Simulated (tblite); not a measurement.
Run report: C4H9Bi, saddle-point search

System: C4H9Bi (BiMe2(vinyl)), SMILES C=[CH][Bi]([CH3])[CH3].
Method: GFN2-xTB saddle search (eigenvector following) and harmonic vibrations, gas phase (tblite 0.8.0).

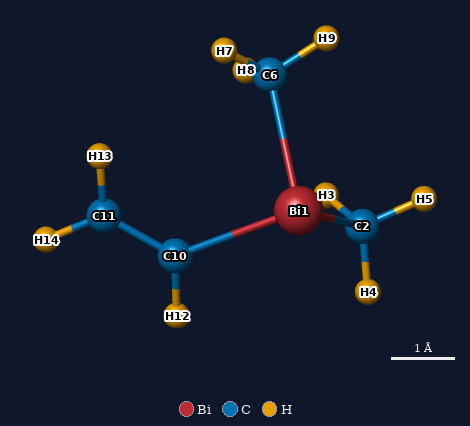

The starting structure (ball-and-stick view, seen at a tilt; atoms are numbered from 1 in the order of the input). Sticks mark near contacts. Bond lengths as drawn: Bi–C 2.25 to 2.27 Å, C–C 1.32 Å and C–H 1.08 Å.

## Input file
```
{"job": {"xc": "GFN2-xTB", "basis": "xTB", "kind": "saddle"}, "charge": 0, "multiplicity": 1}
Bi     0.615316     0.257131     1.278626
C      2.119118     0.471855    -0.414917
H      1.603671     0.427678    -1.363044
H      2.848032    -0.326207    -0.365874
H      2.628370     1.423689    -0.331549
C     -0.849486     1.639968     0.233451
H     -1.832655     1.571942     0.679462
H     -0.906608     1.353618    -0.806587
H     -0.496106     2.660413     0.306524
C     -0.290907    -1.601058     0.388561
C     -1.573516    -1.778464     0.150607
H      0.408655    -2.392296     0.159627
H     -2.307906    -1.020733     0.371641
H     -1.965979    -2.687534    -0.286529
```

The first line tells a small driver script what to run in tblite; the rest is the geometry in Å.

Hardware: 1 CPU thread, shared host.

Run as:
```bash
OMP_NUM_THREADS=1 python <driver script> task.json out
```

## Log
```
step      E/eV     max force
  0    -420.48679   0.0403
  1    -420.49027   0.0718
  2    -420.48977   0.2257
  3    -420.49137   0.0434
  4    -420.49182   0.0519
  5    -420.49185   0.0684
  6    -420.49215   0.0240
  7    -420.49197   0.0457
  8    -420.49179   0.0306
  9    -420.48976   0.1874
 10    -420.49174   0.0319
 11    -420.49164   0.0199
 12    -420.49158   0.0333
 13    -420.49140   0.0484
 14    -420.49142   0.0522
 15    -420.49132   0.0757
 16    -420.49156   0.0194
 17    -420.49159   0.0050
 18    -420.49158   0.0049
 19    -420.49159   0.0082
 20    -420.49161   0.0066
 21    -420.49161   0.0022
lowest wavenumbers (cm-1): -31.8 51.3 71.0 113.0 139.1 151.4
```

## Trajectory as extended XYZ (Å, eV, eV/Å), 12 frames, from step=0 to step=21
```
14
Properties=species:S:1:pos:R:3:forces:R:3 step=0 energy=-420.48679
Bi    0.6153    0.2571    1.2786   -0.0080   0.0050   0.0080
C     2.1191    0.4719   -0.4149    0.0090  -0.0210   0.0230
H     1.6037    0.4277   -1.3630   -0.0310  -0.0200   0.0110
H     2.8480   -0.3262   -0.3659    0.0050  -0.0080  -0.0110
H     2.6284    1.4237   -0.3315   -0.0150  -0.0130   0.0120
C    -0.8495    1.6400    0.2335    0.0050  -0.0020  -0.0110
H    -1.8327    1.5719    0.6795    0.0050  -0.0090   0.0110
H    -0.9066    1.3536   -0.8066   -0.0190   0.0030   0.0000
H    -0.4961    2.6604    0.3065   -0.0050  -0.0050  -0.0090
C    -0.2909   -1.6011    0.3886    0.0180   0.0160  -0.0160
C    -1.5735   -1.7785    0.1506    0.0020   0.0110  -0.0010
H     0.4087   -2.3923    0.1596    0.0200   0.0280  -0.0210
H    -2.3079   -1.0207    0.3716    0.0130   0.0170  -0.0170
H    -1.9660   -2.6875   -0.2865    0.0010  -0.0020   0.0200
14
Properties=species:S:1:pos:R:3:forces:R:3 step=1 energy=-420.49027
Bi    0.6067    0.2629    1.2860   -0.0030  -0.0010   0.0010
C     2.1216    0.4588   -0.3976    0.0110  -0.0090  -0.0010
H     1.6091    0.3759   -1.3456   -0.0040  -0.0080   0.0270
H     2.8646   -0.3249   -0.3222   -0.0080   0.0110  -0.0080
H     2.6125    1.4223   -0.3405   -0.0150  -0.0240   0.0030
C    -0.8530    1.6420    0.2280   -0.0010   0.0040  -0.0120
H    -1.8301    1.5916    0.6902    0.0110  -0.0020   0.0020
H    -0.9289    1.3345   -0.8051   -0.0110   0.0060   0.0130
H    -0.4894    2.6606    0.2746   -0.0070  -0.0150  -0.0070
C    -0.2865   -1.5823    0.3616    0.0080  -0.0270  -0.0240
C    -1.5735   -1.7770    0.1603    0.0110   0.0260   0.0090
H     0.4246   -2.3456    0.0727   -0.0390   0.0600   0.0060
H    -2.3150   -1.0422    0.4365    0.0500  -0.0300  -0.0230
H    -1.9625   -2.6768   -0.2989   -0.0020   0.0100   0.0150
14
Properties=species:S:1:pos:R:3:forces:R:3 step=3 energy=-420.49137
Bi    0.6037    0.2668    1.2898   -0.0010  -0.0010   0.0000
C     2.1216    0.4507   -0.3911    0.0060  -0.0030  -0.0050
H     1.6091    0.3463   -1.3370    0.0020  -0.0030   0.0190
H     2.8717   -0.3247   -0.3028   -0.0070   0.0090  -0.0040
H     2.6031    1.4194   -0.3504   -0.0090  -0.0170   0.0010
C    -0.8550    1.6436    0.2273   -0.0010   0.0020  -0.0060
H    -1.8298    1.5964    0.6946    0.0060   0.0010   0.0020
H    -0.9367    1.3305   -0.8035   -0.0070   0.0020   0.0080
H    -0.4906    2.6620    0.2665   -0.0030  -0.0080  -0.0050
C    -0.2838   -1.5726    0.3513    0.0040  -0.0180  -0.0130
C    -1.5711   -1.7750    0.1622    0.0060   0.0150   0.0050
H     0.4308   -2.3226    0.0405   -0.0250   0.0350   0.0060
H    -2.3138   -1.0499    0.4577    0.0290  -0.0190  -0.0140
H    -1.9592   -2.6707   -0.3052   -0.0010   0.0060   0.0070
14
Properties=species:S:1:pos:R:3:forces:R:3 step=5 energy=-420.49185
Bi    0.5927    0.2601    1.2913    0.0000  -0.0030   0.0000
C     2.1289    0.4463   -0.3713    0.0300  -0.0010  -0.0340
H     1.6330    0.2826   -1.3192    0.0360   0.0120   0.0540
H     2.9127   -0.2918   -0.2436   -0.0470   0.0480  -0.0130
H     2.5659    1.4379   -0.3615   -0.0200  -0.0580  -0.0070
C    -0.8517    1.6462    0.2206   -0.0100   0.0100  -0.0040
H    -1.8159    1.6398    0.7130    0.0200   0.0030  -0.0100
H    -0.9679    1.3047   -0.7980   -0.0020   0.0060   0.0180
H    -0.4586    2.6550    0.2200   -0.0090  -0.0210  -0.0030
C    -0.2906   -1.5608    0.3158   -0.0100  -0.0170  -0.0060
C    -1.5806   -1.7849    0.1745    0.0100   0.0150   0.0060
H     0.4267   -2.2767   -0.0612   -0.0250   0.0220   0.0110
H    -2.3241   -1.0901    0.5342    0.0270  -0.0220  -0.0120
H    -1.9705   -2.6681   -0.3145   -0.0010   0.0060   0.0020
14
Properties=species:S:1:pos:R:3:forces:R:3 step=7 energy=-420.49197
Bi    0.5771    0.2590    1.2868    0.0010   0.0000  -0.0020
C     2.1374    0.4512   -0.3523    0.0040   0.0050  -0.0070
H     1.6515    0.3184   -1.3085    0.0070   0.0020   0.0110
H     2.9031   -0.3044   -0.2313   -0.0060   0.0060  -0.0030
H     2.5947    1.4316   -0.3169   -0.0060  -0.0130  -0.0010
C    -0.8510    1.6513    0.2013    0.0010   0.0000   0.0020
H    -1.8067    1.6813    0.7075   -0.0010   0.0000   0.0020
H    -0.9914    1.2864   -0.8054   -0.0010  -0.0020  -0.0020
H    -0.4337    2.6489    0.1676    0.0010   0.0010   0.0000
C    -0.2995   -1.5519    0.2872   -0.0290  -0.0230  -0.0120
C    -1.5887   -1.8081    0.1994    0.0290   0.0220   0.0110
H     0.4181   -2.2308   -0.1526   -0.0330   0.0230   0.0170
H    -2.3329   -1.1500    0.6222    0.0350  -0.0240  -0.0170
H    -1.9780   -2.6829   -0.3049   -0.0010   0.0030   0.0010
14
Properties=species:S:1:pos:R:3:forces:R:3 step=9 energy=-420.48976
Bi    0.5736    0.2660    1.2783    0.0010  -0.0030   0.0000
C     2.1423    0.4444   -0.3541    0.0060   0.0000   0.0010
H     1.6580    0.3250   -1.3126    0.0020   0.0000   0.0030
H     2.8955   -0.3239   -0.2355   -0.0040   0.0050  -0.0010
H     2.6151    1.4169   -0.3117   -0.0030  -0.0050   0.0000
C    -0.8443    1.6611    0.1833   -0.0820   0.0720  -0.0670
H    -1.8409    1.5936    0.6123    0.1630   0.0260  -0.0840
H    -0.8817    1.3669   -0.8609   -0.0080   0.0640   0.1760
H    -0.4868    2.6849    0.2603   -0.0750  -0.1600  -0.0260
C    -0.3102   -1.5409    0.2782   -0.0210  -0.0210  -0.0130
C    -1.5967   -1.8200    0.2357    0.0220   0.0180   0.0110
H     0.4015   -2.1968   -0.2037   -0.0310   0.0200   0.0160
H    -2.3358   -1.1856    0.7014    0.0310  -0.0220  -0.0170
H    -1.9895   -2.6918   -0.2711   -0.0010   0.0040   0.0020
14
Properties=species:S:1:pos:R:3:forces:R:3 step=11 energy=-420.49164
Bi    0.5720    0.2640    1.2806    0.0000   0.0000   0.0000
C     2.1417    0.4479   -0.3501    0.0030   0.0010  -0.0030
H     1.6577    0.3341   -1.3095    0.0030   0.0000   0.0050
H     2.8933   -0.3223   -0.2346   -0.0030   0.0040  -0.0010
H     2.6162    1.4194   -0.3025   -0.0030  -0.0060  -0.0010
C    -0.8473    1.6584    0.1865   -0.0090   0.0080  -0.0060
H    -1.8259    1.6357    0.6485    0.0170   0.0030  -0.0090
H    -0.9297    1.3319   -0.8403   -0.0010   0.0060   0.0180
H    -0.4626    2.6699    0.2134   -0.0080  -0.0180  -0.0030
C    -0.3077   -1.5431    0.2772   -0.0030  -0.0020  -0.0010
C    -1.5938   -1.8200    0.2260    0.0030   0.0020   0.0010
H     0.4051   -2.2011   -0.1979   -0.0020   0.0020   0.0010
H    -2.3338   -1.1832    0.6846    0.0030  -0.0020  -0.0020
H    -1.9851   -2.6917   -0.2819    0.0000   0.0000   0.0000
14
Properties=species:S:1:pos:R:3:forces:R:3 step=13 energy=-420.49140
Bi    0.5594    0.2606    1.2733    0.0000  -0.0010  -0.0020
C     2.1492    0.4466   -0.3373    0.0020  -0.0020  -0.0020
H     1.6802    0.3176   -1.3022    0.0030   0.0010   0.0050
H     2.9091   -0.3127   -0.2042   -0.0040   0.0040  -0.0010
H     2.6108    1.4244   -0.2930   -0.0010  -0.0030  -0.0010
C    -0.8393    1.6687    0.1697   -0.0130   0.0100  -0.0140
H    -1.8279    1.6344    0.6098    0.0270   0.0040  -0.0140
H    -0.8984    1.3583   -0.8642    0.0000   0.0110   0.0320
H    -0.4588    2.6811    0.2212   -0.0130  -0.0260  -0.0040
C    -0.3240   -1.5328    0.2485   -0.0340  -0.0260  -0.0110
C    -1.6044   -1.8431    0.2553    0.0340   0.0250   0.0110
H     0.3799   -2.1524   -0.2899   -0.0360   0.0220   0.0210
H    -2.3361   -1.2450    0.7779    0.0370  -0.0230  -0.0210
H    -1.9997   -2.7057   -0.2651   -0.0010   0.0030   0.0020
14
Properties=species:S:1:pos:R:3:forces:R:3 step=15 energy=-420.49132
Bi    0.5438    0.2577    1.2718    0.0010   0.0020   0.0010
C     2.1504    0.4540   -0.3207   -0.0050   0.0070   0.0010
H     1.6878    0.3582   -1.2923   -0.0030  -0.0020  -0.0030
H     2.8940   -0.3226   -0.1999    0.0080  -0.0090   0.0000
H     2.6306    1.4210   -0.2485   -0.0010  -0.0010   0.0020
C    -0.8395    1.6741    0.1588   -0.0280   0.0370  -0.0190
H    -1.8080    1.7146    0.6439    0.0620   0.0000  -0.0370
H    -0.9611    1.3140   -0.8541    0.0010   0.0270   0.0570
H    -0.4056    2.6673    0.1394   -0.0370  -0.0660  -0.0020
C    -0.3306   -1.5303    0.2299   -0.0130  -0.0040   0.0020
C    -1.6037   -1.8658    0.2620    0.0140   0.0050  -0.0010
H     0.3697   -2.1243   -0.3384   -0.0020   0.0010   0.0010
H    -2.3318   -1.2932    0.8147    0.0030   0.0000   0.0000
H    -1.9961   -2.7247   -0.2664    0.0010   0.0000  -0.0020
14
Properties=species:S:1:pos:R:3:forces:R:3 step=17 energy=-420.49159
Bi    0.5392    0.2615    1.2696    0.0000   0.0000   0.0000
C     2.1532    0.4512   -0.3159    0.0000   0.0000   0.0000
H     1.6930    0.3646   -1.2896    0.0000   0.0000   0.0000
H     2.8887   -0.3337   -0.1966    0.0000   0.0000   0.0000
H     2.6428    1.4130   -0.2373    0.0000   0.0000   0.0000
C    -0.8388    1.6779    0.1499   -0.0020   0.0020  -0.0020
H    -1.8130    1.7033    0.6201    0.0040   0.0000  -0.0030
H    -0.9427    1.3282   -0.8668    0.0010   0.0020   0.0040
H    -0.4162    2.6740    0.1468   -0.0030  -0.0040   0.0000
C    -0.3362   -1.5221    0.2213    0.0000   0.0010   0.0010
C    -1.6039   -1.8734    0.2757    0.0000  -0.0010   0.0000
H     0.3579   -2.0973   -0.3731    0.0010  -0.0010  -0.0010
H    -2.3260   -1.3196    0.8548   -0.0010   0.0010   0.0010
H    -1.9980   -2.7276   -0.2589    0.0000   0.0000   0.0000
14
Properties=species:S:1:pos:R:3:forces:R:3 step=19 energy=-420.49159
Bi    0.5472    0.2594    1.2722    0.0000   0.0000  -0.0010
C     2.1518    0.4493   -0.3229    0.0020   0.0010  -0.0040
H     1.6901    0.3335   -1.2930    0.0030   0.0010   0.0060
H     2.9042   -0.3176   -0.1906   -0.0030   0.0030  -0.0020
H     2.6212    1.4227   -0.2652   -0.0020  -0.0060  -0.0010
C    -0.8386    1.6733    0.1593   -0.0010   0.0030   0.0000
H    -1.8153    1.6848    0.6249    0.0040   0.0000  -0.0020
H    -0.9342    1.3320   -0.8610    0.0000   0.0020   0.0020
H    -0.4262    2.6736    0.1674   -0.0020  -0.0050   0.0000
C    -0.3317   -1.5260    0.2300   -0.0020  -0.0040  -0.0030
C    -1.6046   -1.8607    0.2654    0.0020   0.0030   0.0020
H     0.3660   -2.1170   -0.3451   -0.0060   0.0040   0.0040
H    -2.3301   -1.2909    0.8249    0.0060  -0.0040  -0.0040
H    -1.9997   -2.7164   -0.2663    0.0000   0.0010   0.0010
14
Properties=species:S:1:pos:R:3:forces:R:3 step=21 energy=-420.49161
Bi    0.5497    0.2613    1.2724    0.0000   0.0000   0.0000
C     2.1509    0.4495   -0.3263    0.0000   0.0000   0.0000
H     1.6851    0.3455   -1.2957    0.0000   0.0000   0.0000
H     2.8964   -0.3252   -0.2025    0.0000   0.0000   0.0000
H     2.6295    1.4179   -0.2627    0.0000   0.0000   0.0000
C    -0.8402    1.6720    0.1606   -0.0010   0.0010  -0.0010
H    -1.8190    1.6744    0.6216    0.0010   0.0000  -0.0010
H    -0.9289    1.3357   -0.8620    0.0000   0.0010   0.0010
H    -0.4347    2.6750    0.1760   -0.0010  -0.0020   0.0000
C    -0.3286   -1.5278    0.2361    0.0000   0.0000   0.0000
C    -1.6032   -1.8568    0.2632    0.0000   0.0000   0.0000
H     0.3713   -2.1268   -0.3274    0.0000   0.0000   0.0000
H    -2.3308   -1.2792    0.8112    0.0000   0.0000   0.0000
H    -1.9974   -2.7154   -0.2645    0.0000   0.0000   0.0000
```

## Results in brief

| quantity | value |
| --- | --- |
| outcome | converged |
| total energy | −420.4916 eV |
| point group | C1 |
| wall time | 4.5 s |
| peak memory | 0.19 GiB |

Hardware: one thread of Arm Neoverse N1. The machine was shared with other jobs.
